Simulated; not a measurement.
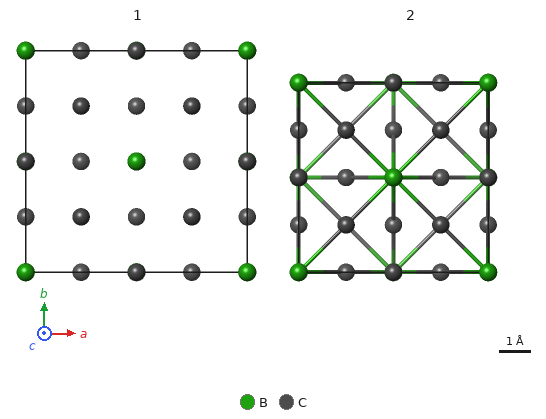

Two geometries of solid BC7 (a generated structure, set up in Fm-3m) (coarse preliminary run), drawn at one scale. One is the start of a relaxation, the other its converged end. A ball-and-stick model of the conventional cell (4 times the calculation's cell), seen along the c axis. Lengths and directions refer to the drawn axes.

The calculation used DFT PBE, scalar-relativistic, plane waves, PAW. Set-up: plane-wave cutoff 420 eV; k-point mesh 4 × 4 × 4; occupations gaussian; smearing width 0.1 eV; no spin polarisation; cell and atoms relaxed; force threshold 0.04 eV/Å; at most 70 steps.

Q: Which of the two is the end point?

A: Structure 2 is the relaxed one. The atoms keep their places relative to the cell (all moves are under 0.005 Å). The drawn cell changes as follows: a = b = c 7.159 → 6.122 Å (−14.5 %); the volume changes by −37.5 %. Some distances before and after: B–C 2.531 → 2.164 Å. The space group stays Fm-3m (No. 225). Over 5 accepted moves (7 points after the start) the energy falls by 602 meV per atom. All forces vanish by symmetry, so only the cell relaxes. The pressure goes from −29.83 to 0.00 GPa. At 2 points the geometry stayed and the basis and grid were re-selected for the new cell (energy shift of 2.3 meV per atom at most each time). Cost: 10 s on 1 thread of Intel(R) Xeon(R) Platinum 8259CL CPU @ 2.50GHz (Skylake/Cascade Lake), on a shared host, peak memory 0.4 GiB.
